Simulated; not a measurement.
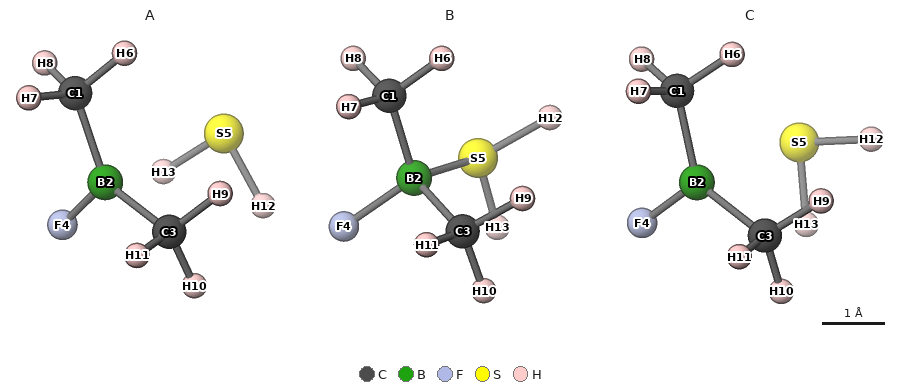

3 geometries from one relaxation of C$_{2}$H$_{8}$BFS (coarse preliminary run), in shuffled order. The picture is a ball-and-stick view, seen from a free direction.

The start comes from a force field.

The calculation used an electronic-structure code, RKS PBE-D4/def2-SVP. (force threshold 0.03 eV/Å; at most 200 steps)

**Put them in the order of the run, from the start to the converged end.**

B, C, A. They are steps 0, 13, 38, at +1.377 eV, +0.023 eV relative to the last. The largest move after the best rigid fit is that of H12, 1.53 Å. Largest moves by element: H 1.53 Å, S 0.90 Å, B 0.42 Å, F 0.32 Å, C 0.24 Å. Some distances before and after: B2–S5 1.849 → 3.020 Å, B2–F4 1.466 → 1.360 Å, C1–H8 1.165 → 1.108 Å, C3–H9 1.161 → 1.108 Å. Bonds break: B2–S5 (1.85 → 3.02 Å). Among the angles between lasting bonds that change: H12–S5–H13 109.3° → 91.5°, C1–B2–C3 107.6° → 124.6°, C3–B2–F4 107.2° → 116.9°. Over 31 accepted moves (38 points after the start) the energy falls by 1.377 eV. The largest force component goes from 3.3 to 0.0081 eV/Å. The line search rejected the trial steps at points 7, 12, 17, 18, 23, 26, 32 of the run, counted from 0. The forces were under the threshold at step 13 (counted from 0), but the run went on from there. The run took 41 s on 4 threads of Arm Neoverse V2, on a shared host.
